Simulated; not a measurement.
## Run report: CH6OSSi, molecular dynamics (part 1 of 4)

The run: molecular dynamics of CH6OSSi. Method and program: UKS PBE-D4/def2-SVP.

It belongs to a series of runs on one base structure; here: dynamics from the highest image of the converged band. Figures and captions count atoms from 1; the log counts them from 0 in places.

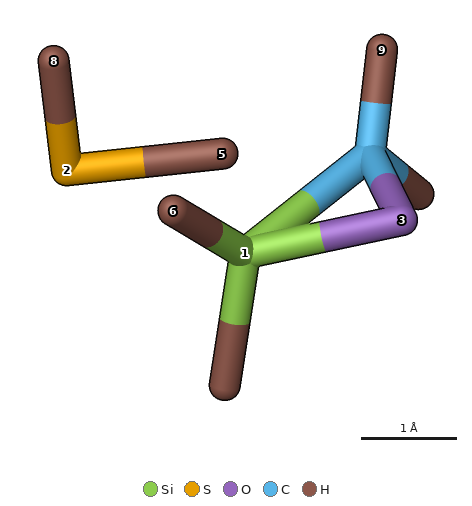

Fig. 1: The starting structure (stick view, seen at a tilt; atoms are numbered from 1 in the order of the input).

**Key numbers**

| quantity | value |
| --- | --- |
| outcome | finished |
| mean temperature over the second half | 616 K |
| trajectory | 200 steps, 100 fs |
| ensemble | nve |
| temperature in the input | 100.0 K |
| time step | 0.5 fs |
| potential energy (last step) | −21872.9328 eV |
| mean-field energy (last step) | −21872.7843 eV |
| largest force (length of the vector) (last step) | 0.576 eV/Å |
| hardware | 2 threads of AMD EPYC (Zen 3), 24 GiB of memory available, shared host |
| wall time | 6.1 min (CPU time 12 min) |
| peak memory | 0.19 GiB |

**Remarks**

So short a trajectory is not equilibrated.

**Input file**
```yaml
crystal:
  periodic: [false, false, false]
  atoms:
    - { symbol: Si, position_ang: [-0.293084, 0.958008, -0.019423] }
    - { symbol: S, position_ang: [2.176602, 0.143549, 0.151337] }
    - { symbol: O, position_ang: [-1.812521, 0.195698, -0.141031] }
    - { symbol: C, position_ang: [-0.856057, -0.8913, -0.359774] }
    - { symbol: H, position_ang: [0.722599, -0.564848, -0.17426] }
    - { symbol: H, position_ang: [-0.203962, 1.634756, 1.309977] }
    - { symbol: H, position_ang: [0.046686, 1.730944, -1.249298] }
    - { symbol: H, position_ang: [2.023967, -0.20405, 1.460008] }
    - { symbol: H, position_ang: [-0.91966, -1.689183, 0.41042] }
    - { symbol: H, position_ang: [-0.88467, -1.313573, -1.387959] }
magnetization:
  spin_polarized: true
basis:
  gaussian: { orbitals: def2-SVP }
hamiltonian:
  xc: pbe
  dispersion: d4
md:
  timestep: 0.5
  n_steps: 200
  ensemble: nve
  temperature: 100.0
  initial_velocities: maxwell_boltzmann
  seed: 10935
```

Command:
```bash
dft run input.yaml --threads 2 --pin off --max-ram 3072MiB --backend cpu --events-out ev --progress --plain --runs-dir out
```

**The program's output**
```
Engine: dft, x86_64-unknown-linux-gnu
Functional definition: PBE
  parameter kappa = 0.804
  parameter beta = 0.06672455060314922
  exchange = pbe_x(kappa = kappa, mu = beta*pi^2/3)
  correlation = pbe_c(beta = beta)
1050 factors; their error is unknown
mean field evaluation 1: about -21865.8579 eV, gradient 3.7e1 eV
mean field evaluation 2: about -21811.9846 eV, gradient 1.1e2 eV
mean field evaluation 4: about -21871.6697 eV, gradient 1.2e1 eV
mean field evaluation 8: about -21872.2525 eV, gradient 3.0e-1 eV
mean field evaluation 16: about -21872.1854 eV, gradient 1.0e-4 eV
mean field -21872.18535618 eV, -803.7879863399 hartree, gradient 2.5e-5 eV, S^2 0.000000; 0 other end points of the search recorded, 0 dependent functions left out
the calculation of the forces begins
reference -21872.18538724 eV, -803.7879874812 hartree; 25, 25 occupied and 69, 69 virtual orbitals, 1050 factors
md step     0: t =     0.00 fs  T =   100.0 K  F+E_penalty+E_count = -21872.40023810 eV  E_kin = 0.103408 eV  conserved = -21872.29683010 eV  (30 SCF iters)
these checks for a lower state are left out or cut short: starts, cluster_reference, orbital_swaps, neighbouring_geometries, increment
1050 factors; their error is unknown
mean field -21872.18387551 eV, -803.7879319262 hartree, gradient 2.6e-5 eV, S^2 0.000000; 0 other end points of the search recorded, 0 dependent functions left out
the calculation of the forces begins
reference -21872.18390661 eV, -803.7879330691 hartree; 25, 25 occupied and 69, 69 virtual orbitals, 1050 factors
md step     1: t =     0.50 fs  T =    98.6 K  F+E_penalty+E_count = -21872.39880048 eV  E_kin = 0.101985 eV  conserved = -21872.29681596 eV  (31 SCF iters)
[... from here on the SCF iterations and repeated set-up lines of each step are left out, up to the last step ...]
md step     2: t =     1.00 fs  T =    94.7 K  F+E_penalty+E_count = -21872.39473912 eV  E_kin = 0.097969 eV  conserved = -21872.29676964 eV  (32 SCF iters)
md step     3: t =     1.50 fs  T =    89.1 K  F+E_penalty+E_count = -21872.38879731 eV  E_kin = 0.092096 eV  conserved = -21872.29670153 eV  (32 SCF iters)
md step     4: t =     2.00 fs  T =    82.6 K  F+E_penalty+E_count = -21872.38205949 eV  E_kin = 0.085431 eV  conserved = -21872.29662869 eV  (31 SCF iters)
md step     5: t =     2.50 fs  T =    76.5 K  F+E_penalty+E_count = -21872.37569577 eV  E_kin = 0.079129 eV  conserved = -21872.29656687 eV  (31 SCF iters)
md step     6: t =     3.00 fs  T =    71.7 K  F+E_penalty+E_count = -21872.37069633 eV  E_kin = 0.074166 eV  conserved = -21872.29652992 eV  (31 SCF iters)
md step     7: t =     3.50 fs  T =    68.8 K  F+E_penalty+E_count = -21872.36766062 eV  E_kin = 0.071137 eV  conserved = -21872.29652336 eV  (32 SCF iters)
md step     8: t =     4.00 fs  T =    67.9 K  F+E_penalty+E_count = -21872.36671193 eV  E_kin = 0.070168 eV  conserved = -21872.29654370 eV  (32 SCF iters)
md step     9: t =     4.50 fs  T =    68.6 K  F+E_penalty+E_count = -21872.36755114 eV  E_kin = 0.070970 eV  conserved = -21872.29658078 eV  (32 SCF iters)
md step    10: t =     5.00 fs  T =    70.6 K  F+E_penalty+E_count = -21872.36961720 eV  E_kin = 0.072996 eV  conserved = -21872.29662097 eV  (32 SCF iters)
md step    11: t =     5.50 fs  T =    73.1 K  F+E_penalty+E_count = -21872.37229466 eV  E_kin = 0.075642 eV  conserved = -21872.29665297 eV  (32 SCF iters)
md step    12: t =     6.00 fs  T =    75.8 K  F+E_penalty+E_count = -21872.37509649 eV  E_kin = 0.078427 eV  conserved = -21872.29666936 eV  (32 SCF iters)
md step    13: t =     6.50 fs  T =    78.4 K  F+E_penalty+E_count = -21872.37777977 eV  E_kin = 0.081112 eV  conserved = -21872.29666801 eV  (32 SCF iters)
md step    14: t =     7.00 fs  T =    81.0 K  F+E_penalty+E_count = -21872.38037779 eV  E_kin = 0.083724 eV  conserved = -21872.29665338 eV  (32 SCF iters)
md step    15: t =     7.50 fs  T =    83.7 K  F+E_penalty+E_count = -21872.38315117 eV  E_kin = 0.086521 eV  conserved = -21872.29663018 eV  (32 SCF iters)
md step    16: t =     8.00 fs  T =    86.9 K  F+E_penalty+E_count = -21872.38650038 eV  E_kin = 0.089895 eV  conserved = -21872.29660574 eV  (32 SCF iters)
md step    17: t =     8.50 fs  T =    91.2 K  F+E_penalty+E_count = -21872.39085560 eV  E_kin = 0.094270 eV  conserved = -21872.29658596 eV  (32 SCF iters)
md step    18: t =     9.00 fs  T =    96.7 K  F+E_penalty+E_count = -21872.39658077 eV  E_kin = 0.100006 eV  conserved = -21872.29657519 eV  (31 SCF iters)
md step    19: t =     9.50 fs  T =   103.8 K  F+E_penalty+E_count = -21872.40390556 eV  E_kin = 0.107331 eV  conserved = -21872.29657415 eV  (32 SCF iters)
md step    20: t =    10.00 fs  T =   112.5 K  F+E_penalty+E_count = -21872.41290048 eV  E_kin = 0.116318 eV  conserved = -21872.29658221 eV  (32 SCF iters)
md step    21: t =    10.50 fs  T =   122.7 K  F+E_penalty+E_count = -21872.42348799 eV  E_kin = 0.126892 eV  conserved = -21872.29659636 eV  (31 SCF iters)
md step    22: t =    11.00 fs  T =   134.3 K  F+E_penalty+E_count = -21872.43548609 eV  E_kin = 0.138873 eV  conserved = -21872.29661278 eV  (31 SCF iters)
md step    23: t =    11.50 fs  T =   147.0 K  F+E_penalty+E_count = -21872.44866524 eV  E_kin = 0.152037 eV  conserved = -21872.29662837 eV  (31 SCF iters)
md step    24: t =    12.00 fs  T =   160.7 K  F+E_penalty+E_count = -21872.46279772 eV  E_kin = 0.166156 eV  conserved = -21872.29664169 eV  (31 SCF iters)
md step    25: t =    12.50 fs  T =   175.1 K  F+E_penalty+E_count = -21872.47768106 eV  E_kin = 0.181028 eV  conserved = -21872.29665322 eV  (31 SCF iters)
md step    26: t =    13.00 fs  T =   190.0 K  F+E_penalty+E_count = -21872.49312852 eV  E_kin = 0.196463 eV  conserved = -21872.29666582 eV  (31 SCF iters)
md step    27: t =    13.50 fs  T =   205.3 K  F+E_penalty+E_count = -21872.50893065 eV  E_kin = 0.212248 eV  conserved = -21872.29668265 eV  (32 SCF iters)
md step    28: t =    14.00 fs  T =   220.6 K  F+E_penalty+E_count = -21872.52481091 eV  E_kin = 0.228106 eV  conserved = -21872.29670496 eV  (32 SCF iters)
md step    29: t =    14.50 fs  T =   235.6 K  F+E_penalty+E_count = -21872.54040398 eV  E_kin = 0.243671 eV  conserved = -21872.29673307 eV  (32 SCF iters)
md step    30: t =    15.00 fs  T =   250.0 K  F+E_penalty+E_count = -21872.55526763 eV  E_kin = 0.258505 eV  conserved = -21872.29676310 eV  (32 SCF iters)
md step    31: t =    15.50 fs  T =   263.2 K  F+E_penalty+E_count = -21872.56894078 eV  E_kin = 0.272152 eV  conserved = -21872.29678915 eV  (32 SCF iters)
md step    32: t =    16.00 fs  T =   274.9 K  F+E_penalty+E_count = -21872.58103015 eV  E_kin = 0.284225 eV  conserved = -21872.29680540 eV  (32 SCF iters)
md step    33: t =    16.50 fs  T =   284.8 K  F+E_penalty+E_count = -21872.59130282 eV  E_kin = 0.294495 eV  conserved = -21872.29680757 eV  (32 SCF iters)
md step    34: t =    17.00 fs  T =   293.0 K  F+E_penalty+E_count = -21872.59975916 eV  E_kin = 0.302968 eV  conserved = -21872.29679164 eV  (32 SCF iters)
md step    35: t =    17.50 fs  T =   299.7 K  F+E_penalty+E_count = -21872.60667531 eV  E_kin = 0.309916 eV  conserved = -21872.29675930 eV  (32 SCF iters)
md step    36: t =    18.00 fs  T =   305.5 K  F+E_penalty+E_count = -21872.61258627 eV  E_kin = 0.315872 eV  conserved = -21872.29671462 eV  (32 SCF iters)
md step    37: t =    18.50 fs  T =   311.0 K  F+E_penalty+E_count = -21872.61821950 eV  E_kin = 0.321554 eV  conserved = -21872.29666502 eV  (32 SCF iters)
md step    38: t =    19.00 fs  T =   317.0 K  F+E_penalty+E_count = -21872.62437949 eV  E_kin = 0.327760 eV  conserved = -21872.29661912 eV  (32 SCF iters)
md step    39: t =    19.50 fs  T =   324.2 K  F+E_penalty+E_count = -21872.63180774 eV  E_kin = 0.335222 eV  conserved = -21872.29658579 eV  (30 SCF iters)
md step    40: t =    20.00 fs  T =   333.1 K  F+E_penalty+E_count = -21872.64104429 eV  E_kin = 0.344472 eV  conserved = -21872.29657182 eV  (31 SCF iters)
md step    41: t =    20.50 fs  T =   344.0 K  F+E_penalty+E_count = -21872.65232251 eV  E_kin = 0.355742 eV  conserved = -21872.29658019 eV  (32 SCF iters)
md step    42: t =    21.00 fs  T =   356.8 K  F+E_penalty+E_count = -21872.66552246 eV  E_kin = 0.368913 eV  conserved = -21872.29660942 eV  (32 SCF iters)
md step    43: t =    21.50 fs  T =   370.9 K  F+E_penalty+E_count = -21872.68019570 eV  E_kin = 0.383542 eV  conserved = -21872.29665335 eV  (32 SCF iters)
md step    44: t =    22.00 fs  T =   385.8 K  F+E_penalty+E_count = -21872.69566039 eV  E_kin = 0.398959 eV  conserved = -21872.29670175 eV  (31 SCF iters)
md step    45: t =    22.50 fs  T =   400.8 K  F+E_penalty+E_count = -21872.71115300 eV  E_kin = 0.414408 eV  conserved = -21872.29674475 eV  (32 SCF iters, 3 dispersion substeps)
md step    46: t =    23.00 fs  T =   415.1 K  F+E_penalty+E_count = -21872.72599560 eV  E_kin = 0.429224 eV  conserved = -21872.29677190 eV  (32 SCF iters, 3 dispersion substeps)
md step    47: t =    23.50 fs  T =   428.4 K  F+E_penalty+E_count = -21872.73974995 eV  E_kin = 0.442973 eV  conserved = -21872.29677723 eV  (32 SCF iters, 3 dispersion substeps)
md step    48: t =    24.00 fs  T =   440.5 K  F+E_penalty+E_count = -21872.75230905 eV  E_kin = 0.455548 eV  conserved = -21872.29676149 eV  (32 SCF iters, 3 dispersion substeps)
md step    49: t =    24.50 fs  T =   451.8 K  F+E_penalty+E_count = -21872.76389630 eV  E_kin = 0.467167 eV  conserved = -21872.29672905 eV  (32 SCF iters, 3 dispersion substeps)
md step    50: t =    25.00 fs  T =   462.5 K  F+E_penalty+E_count = -21872.77497974 eV  E_kin = 0.478288 eV  conserved = -21872.29669173 eV  (32 SCF iters, 3 dispersion substeps)
md step    51: t =    25.50 fs  T =   473.3 K  F+E_penalty+E_count = -21872.78610730 eV  E_kin = 0.489446 eV  conserved = -21872.29666157 eV  (32 SCF iters, 3 dispersion substeps)
md step    52: t =    26.00 fs  T =   484.6 K  F+E_penalty+E_count = -21872.79772593 eV  E_kin = 0.501077 eV  conserved = -21872.29664873 eV  (31 SCF iters, 3 dispersion substeps)
md step    53: t =    26.50 fs  T =   496.5 K  F+E_penalty+E_count = -21872.81003336 eV  E_kin = 0.513375 eV  conserved = -21872.29665806 eV  (31 SCF iters, 3 dispersion substeps)
md step    54: t =    27.00 fs  T =   508.9 K  F+E_penalty+E_count = -21872.82290913 eV  E_kin = 0.526221 eV  conserved = -21872.29668814 eV  (31 SCF iters, 3 dispersion substeps)
md step    55: t =    27.50 fs  T =   521.4 K  F+E_penalty+E_count = -21872.83593828 eV  E_kin = 0.539206 eV  conserved = -21872.29673253 eV  (31 SCF iters, 3 dispersion substeps)
md step    56: t =    28.00 fs  T =   533.5 K  F+E_penalty+E_count = -21872.84850786 eV  E_kin = 0.551726 eV  conserved = -21872.29678229 eV  (31 SCF iters, 3 dispersion substeps)
md step    57: t =    28.50 fs  T =   544.6 K  F+E_penalty+E_count = -21872.85993746 eV  E_kin = 0.563108 eV  conserved = -21872.29682899 eV  (31 SCF iters, 3 dispersion substeps)
md step    58: t =    29.00 fs  T =   553.9 K  F+E_penalty+E_count = -21872.86960473 eV  E_kin = 0.572739 eV  conserved = -21872.29686572 eV  (31 SCF iters, 3 dispersion substeps)
md step    59: t =    29.50 fs  T =   561.0 K  F+E_penalty+E_count = -21872.87704599 eV  E_kin = 0.580159 eV  conserved = -21872.29688725 eV  (31 SCF iters, 3 dispersion substeps)
md step    60: t =    30.00 fs  T =   565.9 K  F+E_penalty+E_count = -21872.88202665 eV  E_kin = 0.585135 eV  conserved = -21872.29689175 eV  (32 SCF iters, 3 dispersion substeps)
md step    61: t =    30.50 fs  T =   568.3 K  F+E_penalty+E_count = -21872.88457470 eV  E_kin = 0.587696 eV  conserved = -21872.29687862 eV  (31 SCF iters, 3 dispersion substeps)
md step    62: t =    31.00 fs  T =   568.8 K  F+E_penalty+E_count = -21872.88498367 eV  E_kin = 0.588134 eV  conserved = -21872.29684951 eV  (32 SCF iters, 3 dispersion substeps)
md step    63: t =    31.50 fs  T =   567.6 K  F+E_penalty+E_count = -21872.88378061 eV  E_kin = 0.586972 eV  conserved = -21872.29680842 eV  (32 SCF iters, 3 dispersion substeps)
md step    64: t =    32.00 fs  T =   565.6 K  F+E_penalty+E_count = -21872.88166169 eV  E_kin = 0.584900 eV  conserved = -21872.29676143 eV  (32 SCF iters, 3 dispersion substeps)
md step    65: t =    32.50 fs  T =   563.5 K  F+E_penalty+E_count = -21872.87940086 eV  E_kin = 0.582687 eV  conserved = -21872.29671354 eV  (32 SCF iters, 3 dispersion substeps)
md step    66: t =    33.00 fs  T =   561.9 K  F+E_penalty+E_count = -21872.87775359 eV  E_kin = 0.581082 eV  conserved = -21872.29667172 eV  (32 SCF iters, 3 dispersion substeps)
md step    67: t =    33.50 fs  T =   561.6 K  F+E_penalty+E_count = -21872.87735678 eV  E_kin = 0.580715 eV  conserved = -21872.29664156 eV  (32 SCF iters, 3 dispersion substeps)
md step    68: t =    34.00 fs  T =   562.8 K  F+E_penalty+E_count = -21872.87864489 eV  E_kin = 0.582018 eV  conserved = -21872.29662669 eV  (32 SCF iters, 3 dispersion substeps)
md step    69: t =    34.50 fs  T =   565.9 K  F+E_penalty+E_count = -21872.88178742 eV  E_kin = 0.585158 eV  conserved = -21872.29662978 eV  (32 SCF iters, 3 dispersion substeps)
md step    70: t =    35.00 fs  T =   570.6 K  F+E_penalty+E_count = -21872.88665013 eV  E_kin = 0.589999 eV  conserved = -21872.29665109 eV  (32 SCF iters, 3 dispersion substeps)
md step    71: t =    35.50 fs  T =   576.5 K  F+E_penalty+E_count = -21872.89279407 eV  E_kin = 0.596106 eV  conserved = -21872.29668778 eV  (32 SCF iters, 3 dispersion substeps)
md step    72: t =    36.00 fs  T =   582.9 K  F+E_penalty+E_count = -21872.89952651 eV  E_kin = 0.602794 eV  conserved = -21872.29673293 eV  (32 SCF iters, 3 dispersion substeps)
md step    73: t =    36.50 fs  T =   589.2 K  F+E_penalty+E_count = -21872.90601633 eV  E_kin = 0.609241 eV  conserved = -21872.29677556 eV  (32 SCF iters, 3 dispersion substeps)
md step    74: t =    37.00 fs  T =   594.4 K  F+E_penalty+E_count = -21872.91146810 eV  E_kin = 0.614665 eV  conserved = -21872.29680312 eV  (32 SCF iters, 3 dispersion substeps)
md step    75: t =    37.50 fs  T =   598.1 K  F+E_penalty+E_count = -21872.91531906 eV  E_kin = 0.618512 eV  conserved = -21872.29680695 eV  (32 SCF iters, 3 dispersion substeps)
md step    76: t =    38.00 fs  T =   600.2 K  F+E_penalty+E_count = -21872.91739329 eV  E_kin = 0.620610 eV  conserved = -21872.29678319 eV  (32 SCF iters, 3 dispersion substeps)
md step    77: t =    38.50 fs  T =   600.8 K  F+E_penalty+E_count = -21872.91796322 eV  E_kin = 0.621227 eV  conserved = -21872.29673665 eV  (31 SCF iters, 3 dispersion substeps)
md step    78: t =    39.00 fs  T =   600.5 K  F+E_penalty+E_count = -21872.91768304 eV  E_kin = 0.621003 eV  conserved = -21872.29667988 eV  (32 SCF iters, 3 dispersion substeps)
md step    79: t =    39.50 fs  T =   600.3 K  F+E_penalty+E_count = -21872.91740992 eV  E_kin = 0.620784 eV  conserved = -21872.29662605 eV  (32 SCF iters, 3 dispersion substeps)
md step    80: t =    40.00 fs  T =   600.9 K  F+E_penalty+E_count = -21872.91798179 eV  E_kin = 0.621393 eV  conserved = -21872.29658912 eV  (32 SCF iters, 3 dispersion substeps)
md step    81: t =    40.50 fs  T =   602.9 K  F+E_penalty+E_count = -21872.92000581 eV  E_kin = 0.623429 eV  conserved = -21872.29657706 eV  (32 SCF iters, 3 dispersion substeps)
md step    82: t =    41.00 fs  T =   606.5 K  F+E_penalty+E_count = -21872.92372466 eV  E_kin = 0.627133 eV  conserved = -21872.29659162 eV  (32 SCF iters, 3 dispersion substeps)
md step    83: t =    41.50 fs  T =   611.5 K  F+E_penalty+E_count = -21872.92897904 eV  E_kin = 0.632351 eV  conserved = -21872.29662847 eV  (31 SCF iters, 3 dispersion substeps)
md step    84: t =    42.00 fs  T =   617.5 K  F+E_penalty+E_count = -21872.93526421 eV  E_kin = 0.638585 eV  conserved = -21872.29667911 eV  (32 SCF iters, 3 dispersion substeps)
md step    85: t =    42.50 fs  T =   623.9 K  F+E_penalty+E_count = -21872.94185590 eV  E_kin = 0.645123 eV  conserved = -21872.29673254 eV  (32 SCF iters, 3 dispersion substeps)
md step    86: t =    43.00 fs  T =   629.7 K  F+E_penalty+E_count = -21872.94797584 eV  E_kin = 0.651198 eV  conserved = -21872.29677826 eV  (32 SCF iters, 3 dispersion substeps)
md step    87: t =    43.50 fs  T =   634.5 K  F+E_penalty+E_count = -21872.95295834 eV  E_kin = 0.656151 eV  conserved = -21872.29680734 eV  (32 SCF iters, 3 dispersion substeps)
md step    88: t =    44.00 fs  T =   637.8 K  F+E_penalty+E_count = -21872.95638839 eV  E_kin = 0.659574 eV  conserved = -21872.29681472 eV  (32 SCF iters, 3 dispersion substeps)
md step    89: t =    44.50 fs  T =   639.6 K  F+E_penalty+E_count = -21872.95818136 eV  E_kin = 0.661382 eV  conserved = -21872.29679969 eV  (32 SCF iters, 3 dispersion substeps)
md step    90: t =    45.00 fs  T =   640.0 K  F+E_penalty+E_count = -21872.95859001 eV  E_kin = 0.661823 eV  conserved = -21872.29676664 eV  (32 SCF iters, 3 dispersion substeps)
md step    91: t =    45.50 fs  T =   639.6 K  F+E_penalty+E_count = -21872.95813441 eV  E_kin = 0.661409 eV  conserved = -21872.29672514 eV  (32 SCF iters, 3 dispersion substeps)
md step    92: t =    46.00 fs  T =   639.0 K  F+E_penalty+E_count = -21872.95746268 eV  E_kin = 0.660777 eV  conserved = -21872.29668581 eV  (32 SCF iters, 3 dispersion substeps)
md step    93: t =    46.50 fs  T =   638.7 K  F+E_penalty+E_count = -21872.95717767 eV  E_kin = 0.660518 eV  conserved = -21872.29665973 eV  (32 SCF iters, 3 dispersion substeps)
md step    94: t =    47.00 fs  T =   639.2 K  F+E_penalty+E_count = -21872.95766480 eV  E_kin = 0.661010 eV  conserved = -21872.29665503 eV  (32 SCF iters, 3 dispersion substeps)
md step    95: t =    47.50 fs  T =   640.5 K  F+E_penalty+E_count = -21872.95897052 eV  E_kin = 0.662297 eV  conserved = -21872.29667321 eV  (32 SCF iters, 3 dispersion substeps)
md step    96: t =    48.00 fs  T =   642.2 K  F+E_penalty+E_count = -21872.96077444 eV  E_kin = 0.664065 eV  conserved = -21872.29670973 eV  (32 SCF iters, 3 dispersion substeps)
md step    97: t =    48.50 fs  T =   643.8 K  F+E_penalty+E_count = -21872.96246553 eV  E_kin = 0.665712 eV  conserved = -21872.29675365 eV  (32 SCF iters, 3 dispersion substeps)
md step    98: t =    49.00 fs  T =   644.6 K  F+E_penalty+E_count = -21872.96331198 eV  E_kin = 0.666520 eV  conserved = -21872.29679178 eV  (32 SCF iters, 3 dispersion substeps)
md step    99: t =    49.50 fs  T =   643.9 K  F+E_penalty+E_count = -21872.96267408 eV  E_kin = 0.665862 eV  conserved = -21872.29681158 eV  (32 SCF iters, 3 dispersion substeps)
md step   100: t =    50.00 fs  T =   641.5 K  F+E_penalty+E_count = -21872.96020173 eV  E_kin = 0.663396 eV  conserved = -21872.29680545 eV  (31 SCF iters, 3 dispersion substeps)
md step   101: t =    50.50 fs  T =   637.5 K  F+E_penalty+E_count = -21872.95595422 eV  E_kin = 0.659181 eV  conserved = -21872.29677345 eV  (32 SCF iters, 3 dispersion substeps)
```
